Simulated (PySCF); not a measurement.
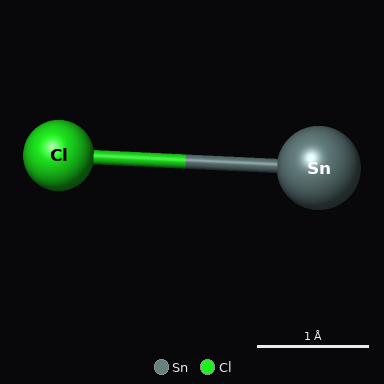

A diatomic species, drawn at its CAM-B3LYP/3-21G bond length. The species has charge +1 and is a spin singlet. Program: PySCF 2.14.0; non-relativistic.

Give the equilibrium distance, the harmonic wavenumber and the dissociation energy to ground-configuration atoms with BP86/3-21G; CAM-B3LYP/3-21G; CCSD(T)/3-21G; HF/3-21G; MP2/3-21G; PBE/3-21G; PBE0/3-21G; SCS-MP2/3-21G; TPSS/3-21G.

The species is SnCl⁺.

```csv
level,r_e (Å),ω_e (cm⁻¹),D_e (eV)
BP86/3-21G,2.394,375,3.96
CAM-B3LYP/3-21G,2.363,398,3.43
CCSD(T)/3-21G,2.407,372,3.08
HF/3-21G,2.376,395,2.08
MP2/3-21G,2.394,383,3.02
PBE/3-21G,2.393,376,3.99
PBE0/3-21G,2.372,391,3.63
SCS-MP2/3-21G,2.397,380,2.97
TPSS/3-21G,2.391,379,3.86
```

The run warned: large T1 diagnostic.
